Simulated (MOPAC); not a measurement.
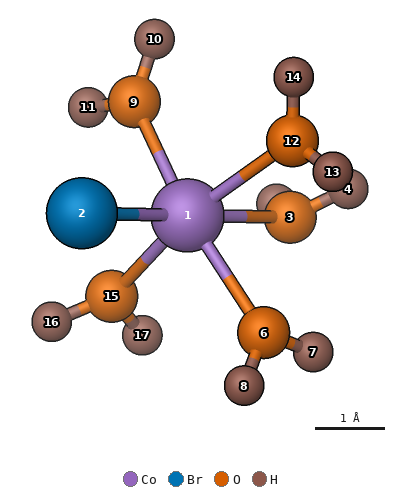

Fig. 1: The structure as given in the input (ball-and-stick view, seen at a tilt; atoms are numbered from 1 in the order of the input). Sticks mark near contacts.

**Optimise+frequencies calculation, with input and output: CoH10BrO5 (charge +3)**

- system: CoH10BrO5, charge +3, multiplicity 6
- method: PM6-DH+, unrestricted, dispersion DH+, COSMO solvent acetone (MOPAC 23.2.5)

The run did not end well. The geometry is that of the parent species in another charge or spin state. The geometry comes from this level: GFN2-xTB.

Input file (brcoh10o5.mop)
```
PM6-DH+ CHARGE=3 PL EPS=20.5 GNORM=20 SEXTET NLLSQ ++
CYCLES=150 CAMP-KING UHF SCFCRT=0.001 ITRY=80 THREADS=1 AUX(PRECISION=6)
BrCoH10O5 optimise+frequencies

Co -0.012240 1 0.017470 1 0.539570 1
Br 0.050560 1 0.066870 1 2.887470 1
O -0.032590 1 0.034410 1 -1.663690 1
H 0.027920 1 0.893580 1 -2.102110 1
H -0.640560 1 -0.496880 1 -2.194500 1
O 2.091430 1 0.077530 1 0.161900 1
H 2.388200 1 0.047740 1 -0.759030 1
H 2.821020 1 -0.254610 1 0.699370 1
O -2.112060 1 -0.105490 1 0.367790 1
H -2.764770 1 0.581520 1 0.178310 1
H -2.578190 1 -0.951130 1 0.331940 1
O 0.075040 1 2.132660 1 0.235360 1
H 0.928160 1 2.587210 1 0.265840 1
H -0.600610 1 2.797730 1 0.418920 1
O -0.018250 1 -2.116290 1 0.245300 1
H -0.005330 1 -2.798430 1 0.927850 1
H 0.382270 1 -2.513890 1 -0.540290 1

THERMO EPS=20.5 CAMP-KING CHARGE=3 SEXTET FORCE ++
ITRY=80 OLDGEO SCFCRT=0.001 PM6-DH+ AUX(PRECISION=9) THREADS=1
vibrations at the optimised geometry
```

Run on 1 thread of Arm Neoverse N1, 54 GiB of memory available, shared host.

Launched with:
```bash
mopac brcoh10o5.mop
```

What the program printed
```
MOPAC v23.2.5
PM6-DH+ CALCULATION RESULTS

 *  PM6-DH+    - CORRECT DISPERSION AND HYDROGEN BOND TERMS USING PM6-DH+
 *  SEXTET     - SPIN STATE DEFINED AS A SEXTET
 *  UHF        - UNRESTRICTED HARTREE-FOCK CALCULATION
 *
 *
 *
 *                 CHARGE ON SYSTEM = +3
 *
 *
 *
 *  EPS=20.5   - USE COSMO IMPLICIT SOLVATION MODEL
 *  CAMP,KING- THE CAMP-KING CONVERGER TO BE USED
 *  NLLSQ      - GRADIENTS TO BE MINIMIZED USING NLLSQ.
 *  THREADS=1  - MULTI-THREADING NOT USED
 *  CYCLES=    - DO A MAXIMUM OF 150 STEPS
 *  GNORM      - EXIT WHEN GRADIENT NORM DROPS BELOW 20.000
 *  SCFCRT     - DEFAULT SCF CRITERION REPLACED BY   0.100E-02
 *  ITRY=      - DO A MAXIMUM OF    80 ITERATIONS FOR SCF
 *  AUX        - OUTPUT AUXILIARY INFORMATION
 *  PL         - MONITOR CONVERGENCE IN DENSITY MATRIX
PM6-DH+ CHARGE=3 PL EPS=20.5 GNORM=20 SEXTET NLLSQ CYCLES=150 CAMP-KING UHF SCFCRT=0.001 ITRY=80 THREADS=1 AUX(PRECISION=6)
 BrCoH10O5 optimise+frequencies

   ATOM   CHEMICAL          X               Y               Z
  NUMBER   SYMBOL      (ANGSTROMS)     (ANGSTROMS)     (ANGSTROMS)

     1      Co         -0.01224000  *   0.01747000  *   0.53957000  *
     2      Br          0.05056000  *   0.06687000  *   2.88747000  *
     3       O         -0.03259000  *   0.03441000  *  -1.66369000  *
     4       H          0.02792000  *   0.89358000  *  -2.10211000  *
     5       H         -0.64056000  *  -0.49688000  *  -2.19450000  *
     6       O          2.09143000  *   0.07753000  *   0.16190000  *
     7       H          2.38820000  *   0.04774000  *  -0.75903000  *
     8       H          2.82102000  *  -0.25461000  *   0.69937000  *
     9       O         -2.11206000  *  -0.10549000  *   0.36779000  *
    10       H         -2.76477000  *   0.58152000  *   0.17831000  *
    11       H         -2.57819000  *  -0.95113000  *   0.33194000  *
    12       O          0.07504000  *   2.13266000  *   0.23536000  *
    13       H          0.92816000  *   2.58721000  *   0.26584000  *
    14       H         -0.60061000  *   2.79773000  *   0.41892000  *
    15       O         -0.01825000  *  -2.11629000  *   0.24530000  *
    16       H         -0.00533000  *  -2.79843000  *   0.92785000  *
    17       H          0.38227000  *  -2.51389000  *  -0.54029000  *

          CARTESIAN COORDINATES

    NO.       ATOM           X           Y           Z

     1        Co         -0.0122      0.0175      0.5396
     2        Br          0.0506      0.0669      2.8875
     3         O         -0.0326      0.0344     -1.6637
     4         H          0.0279      0.8936     -2.1021
     5         H         -0.6406     -0.4969     -2.1945
     6         O          2.0914      0.0775      0.1619
     7         H          2.3882      0.0477     -0.7590
     8         H          2.8210     -0.2546      0.6994
     9         O         -2.1121     -0.1055      0.3678
    10         H         -2.7648      0.5815      0.1783
    11         H         -2.5782     -0.9511      0.3319
    12         O          0.0750      2.1327      0.2354
    13         H          0.9282      2.5872      0.2658
    14         H         -0.6006      2.7977      0.4189
    15         O         -0.0183     -2.1163      0.2453
    16         H         -0.0053     -2.7984      0.9279
    17         H          0.3823     -2.5139     -0.5403

 "Third-Generation Hydrogen-Bonding Corrections for Semiempirical QM Methods and Force Fields"

           Empirical Formula: H10 O5 Co Br  =    17 atoms

      MOLECULAR POINT GROUP   :   C1

 SEXTET STATE CALCULATION

          UHF CALCULATION, NO. OF ALPHA ELECTRONS =   29
                           NO. OF BETA  ELECTRONS =   24
      Transition state refinement using NLLSQ
  SCF CRITERION =    0.1000E-02
 ITERATION   1 PLS= 0.100E+01 0.000E+00 ENERGY     5915.506594 DELTAE 5815.5065944
 ITERATION   2 PLS= 0.632E+00 0.734E+00 ENERGY     3740.904039 DELTAE-2174.6025551
 ITERATION   3 PLS= 0.377E+00 0.453E+00 ENERGY     1677.963406 DELTAE-2062.9406337
 ITERATION   4 PLS= 0.269E+00 0.352E+00 ENERGY     1002.081441 DELTAE -675.8819651
 ITERATION   5 PLS= 0.101E-01 0.193E+00 ENERGY      625.901622 DELTAE -376.1798190
 ITERATION   6 PLS= 0.119E-01 0.666E-02 ENERGY      424.533649 DELTAE -201.3679725
 ITERATION   7 PLS= 0.988E-02 0.279E-02 ENERGY      416.699890 DELTAE   -7.8337591
 ITERATION   8 PLS= 0.262E-02 0.104E-02 ENERGY      413.954611 DELTAE   -2.7452789
 ITERATION   9 PLS= 0.139E-02 0.205E-03 ENERGY      413.804541 DELTAE   -0.1500705
 ITERATION  10 PLS= 0.235E-03 0.830E-04 ENERGY      413.749033 DELTAE   -0.0555080
[... 2773 lines of further cycles ...]
 ITERATION   4 PLS= 0.376E-04 0.170E-04 ENERGY      -32.389369 DELTAE   -0.0000141
 ITERATION   1 PLS= 0.311E-04 0.598E-05 ENERGY      -32.422389 DELTAE -132.4223888
 ITERATION   2 PLS= 0.148E-03 0.155E-03 ENERGY      -32.423187 DELTAE   -0.0007979
 ITERATION   3 PLS= 0.680E-04 0.528E-04 ENERGY      -32.423278 DELTAE   -0.0000913
 ITERATION   4 PLS= 0.346E-04 0.173E-04 ENERGY      -32.423296 DELTAE   -0.0000179
 ITERATION   1 PLS= 0.187E-04 0.624E-05 ENERGY      -32.386947 DELTAE -132.3869466
 ITERATION   2 PLS= 0.774E-04 0.996E-04 ENERGY      -32.387256 DELTAE   -0.0003090
 ITERATION   3 PLS= 0.352E-04 0.338E-04 ENERGY      -32.387287 DELTAE   -0.0000310
 ITERATION   4 PLS= 0.224E-04 0.115E-04 ENERGY      -32.387291 DELTAE   -0.0000046
 CYCLE:   150 TIME:   0.109 TIME LEFT:  2.00D  GRAD.:    26.699 HEAT: -32.38729

          - - - - - - - TIME UP - - - - - - -

           - THE CALCULATION IS BEING DUMPED TO DISK
             RESTART IT USING THE KEY-WORD "RESTART"

          CURRENT VALUE OF GEOMETRY

 PM6-DH+ CHARGE=3 PL EPS=20.5 GNORM=20 SEXTET NLLSQ CYCLES=150 CAMP-KING UHF SCFCRT=0.001 ITRY=80 THREADS=1 AUX(PRECISION=6)
 BrCoH10O5 optimise+frequencies

 Co    -0.02910581 +1   0.00540007 +1   0.28292405 +1
 Br     0.05277097 +1   0.26095691 +1   2.61582647 +1
  O    -0.00194868 +1   0.01842790 +1  -1.59664897 +1
  H     0.03071875 +1   0.89998148 +1  -2.00386987 +1
  H    -0.63162366 +1  -0.51724186 +1  -2.10316630 +1
  O     1.99133683 +1   0.09060184 +1   0.17593068 +1
  H     2.34037995 +1   0.05096381 +1  -0.75959457 +1
  H     2.76247157 +1  -0.25265256 +1   0.71593632 +1
  O    -2.02703866 +1  -0.10340687 +1   0.37247565 +1
  H    -2.70948820 +1   0.59559595 +1   0.18719278 +1
  H    -2.52011557 +1  -0.96850734 +1   0.33222111 +1
  O     0.08364099 +1   2.02356388 +1   0.25929922 +1
  H     0.93951279 +1   2.52932775 +1   0.26637054 +1
  H    -0.61115178 +1   2.71823006 +1   0.40686050 +1
  O    -0.05309269 +1  -2.01087677 +1   0.25043629 +1
  H    -0.05230248 +1  -2.73324932 +1   0.94662058 +1
  H     0.37695484 +1  -2.45506364 +1  -0.53751715 +1

                              PM6-DH+ CALCULATION RESULTS

 *  PM6-DH+    - CORRECT DISPERSION AND HYDROGEN BOND TERMS USING PM6-DH+
 *  SEXTET     - SPIN STATE DEFINED AS A SEXTET
 *
 *
 *
 *                 CHARGE ON SYSTEM = +3
 *
 *
 *
 *  EPS=20.5   - USE COSMO IMPLICIT SOLVATION MODEL
 *  CAMP,KING- THE CAMP-KING CONVERGER TO BE USED
 *  OLDGEO     - PREVIOUS GEOMETRY TO BE USED
 *  FORCE      - FORCE CALCULATION SPECIFIED
 *  THREADS=1  - MULTI-THREADING NOT USED
 *  SCFCRT     - DEFAULT SCF CRITERION REPLACED BY   0.100E-02
 *  ITRY=      - DO A MAXIMUM OF    80 ITERATIONS FOR SCF
 *  AUX        - OUTPUT AUXILIARY INFORMATION
 *  THERMO     - THERMODYNAMIC QUANTITIES TO BE CALCULATED
THERMO EPS=20.5 CAMP-KING CHARGE=3 SEXTET FORCE ITRY=80 OLDGEO SCFCRT=0.001 PM6-DH+ AUX(PRECISION=9) THREADS=1
 vibrations at the optimised geometry

   ATOM   CHEMICAL          X               Y               Z
  NUMBER   SYMBOL      (ANGSTROMS)     (ANGSTROMS)     (ANGSTROMS)

     1      Co         -0.02910581  *   0.00540007  *   0.28292405  *
     2      Br          0.05277097  *   0.26095691  *   2.61582647  *
     3       O         -0.00194868  *   0.01842790  *  -1.59664897  *
     4       H          0.03071875  *   0.89998148  *  -2.00386987  *
     5       H         -0.63162366  *  -0.51724186  *  -2.10316630  *
     6       O          1.99133683  *   0.09060184  *   0.17593068  *
     7       H          2.34037995  *   0.05096381  *  -0.75959457  *
     8       H          2.76247157  *  -0.25265256  *   0.71593632  *
     9       O         -2.02703866  *  -0.10340687  *   0.37247565  *
    10       H         -2.70948820  *   0.59559595  *   0.18719278  *
    11       H         -2.52011557  *  -0.96850734  *   0.33222111  *
    12       O          0.08364099  *   2.02356388  *   0.25929922  *
    13       H          0.93951279  *   2.52932775  *   0.26637054  *
    14       H         -0.61115178  *   2.71823006  *   0.40686050  *
    15       O         -0.05309269  *  -2.01087677  *   0.25043629  *
    16       H         -0.05230248  *  -2.73324932  *   0.94662058  *
    17       H          0.37695484  *  -2.45506364  *  -0.53751715  *

          CARTESIAN COORDINATES

    NO.       ATOM           X           Y           Z

     1        Co         -0.0291      0.0054      0.2829
     2        Br          0.0528      0.2610      2.6158
     3         O         -0.0019      0.0184     -1.5966
     4         H          0.0307      0.9000     -2.0039
     5         H         -0.6316     -0.5172     -2.1032
     6         O          1.9913      0.0906      0.1759
     7         H          2.3404      0.0510     -0.7596
     8         H          2.7625     -0.2527      0.7159
     9         O         -2.0270     -0.1034      0.3725
    10         H         -2.7095      0.5956      0.1872
    11         H         -2.5201     -0.9685      0.3322
    12         O          0.0836      2.0236      0.2593
    13         H          0.9395      2.5293      0.2664
    14         H         -0.6112      2.7182      0.4069
    15         O         -0.0531     -2.0109      0.2504
    16         H         -0.0523     -2.7332      0.9466
    17         H          0.3770     -2.4551     -0.5375

 "Third-Generation Hydrogen-Bonding Corrections for Semiempirical QM Methods and Force Fields"

           Empirical Formula: H10 O5 Co Br  =    17 atoms

      MOLECULAR POINT GROUP   :   C1

 SEXTET STATE CALCULATION

          UHF CALCULATION, NO. OF ALPHA ELECTRONS =   29
                           NO. OF BETA  ELECTRONS =   24
  SCF CRITERION =    0.1000E-02

          HEAT OF FORMATION =     -33.200863 KCALS/MOLE

          CARTESIAN COORDINATE DERIVATIVES

   NUMBER  ATOM         X            Y            Z

     1      Co      5.812467    -1.244665    -3.922384
     2      Br     -0.617946     4.344105     3.334323
     3       O      5.468324     1.381090    11.879344
     4       H     -6.846619    -2.236858    -2.420418
     5       H     -5.812919     2.273020    -1.237113
     6       O     -0.953270    -0.720464    -3.743350
     7       H      2.687005     1.395589    -4.655819
     8       H     -2.033669     2.717961    -6.812991
     9       O     -1.633133    -0.254403     2.425531
    10       H      0.021359    -2.450865     4.006813
    11       H      0.564122    -0.673665     4.313782
    12       O      2.695359     1.556855     3.191333
    13       H      0.794187     3.939502     4.418627
    14       H      2.331721     5.667822    -0.021047
    15       O      0.182981    -4.088355    -5.125896
    16       H     -1.449413    -6.934948    -2.928355
    17       H     -1.210569    -4.671723    -2.702385

 DIPOLE           X         Y         Z       TOTAL
 POINT-CHG.   -12.117     0.241     0.294    12.123
 HYBRID         0.041     0.007     0.073     0.084
 SUM          -12.076     0.247     0.367    12.084

          GRADIENT NORM =  27.05590

 THE GEOMETRY IS NOT AT A STATIONARY POINT ON THE POTENTIAL ENERGY SURFACE

 EITHER ADD 'LET' OR OPTIMIZE THE GEOMETRY SO THAT THE GEOMETRY IS AT A STATIONARY POINT.
 (FOR A TRANSITION STATE, USE 'TS', FOR A GROUND STATE DO A NORMAL GEOMETRY OPTIMIZATION)

          Gradient in FORCE is too large, geometry is not at a stationary point on the P.E.S.

 *                                                                                     *
 *     Error and normal termination messages reported in this calculation              *
 *                                                                                     *
 * Gradient in FORCE is too large, geometry is not at a stationary point on the P.E.S. *
 * JOB ENDED NORMALLY                                                                  *
 *                                                                                     *

 TOTAL JOB TIME:            22.57 SECONDS

 == MOPAC DONE ==
```

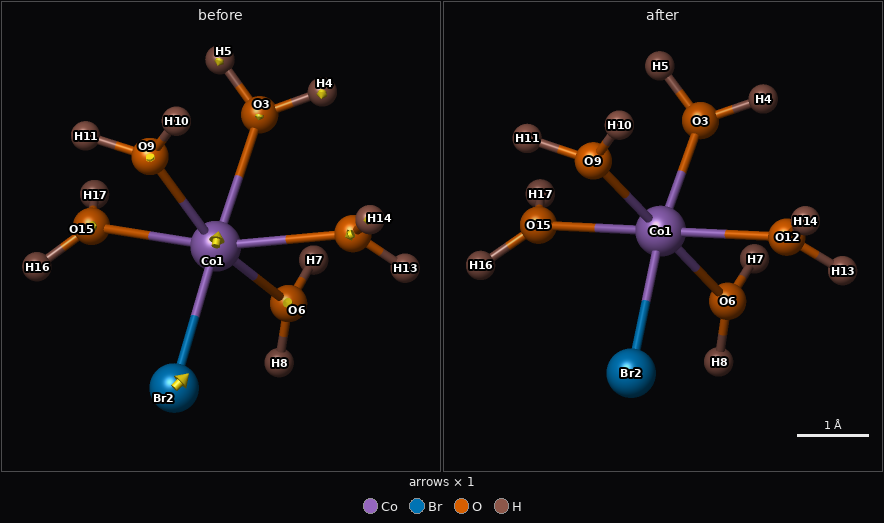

Fig. 2: Before (left) and after (right) the relaxation, at one scale (ball-and-stick view, seen at an oblique angle). The yellow arrows give the displacements, at true length. The relaxation stopped without meeting its thresholds, so the last structure isn't shown to be converged. Br2 moves most after the best rigid fit: 0.30 Å. By element the largest moves are Br 0.30 Å, Co 0.25 Å, O 0.13 Å, H 0.12 Å. Among the contacts that change: Co1–O3 2.203 → 1.880 Å, Co1–O15 2.154 → 2.017 Å, Co1–O12 2.139 → 2.021 Å, Co1–O6 2.138 → 2.025 Å. Among the angles that change: O6–Co1–O9 165.1° → 179.2°, O12–Co1–O15 163.8° → 177.0°, Br2–Co1–O12 96.9° → 84.3°. (Atoms are counted from 1 in the order of the input.)

What the run reported

```json
{"quantity": "outcome", "value": "not converged"}
{"quantity": "heat of formation", "value": "−33.20 kcal/mol"}
{"quantity": "basis functions", "value": "48"}
{"quantity": "wall time", "value": "12 s"}
{"quantity": "peak memory", "value": "0.11 GiB"}
```

The run did not converge. Its last values are not results. Notes on the run: Gradient in FORCE is too large, geometry is not at a stationary point on the P.E.S.
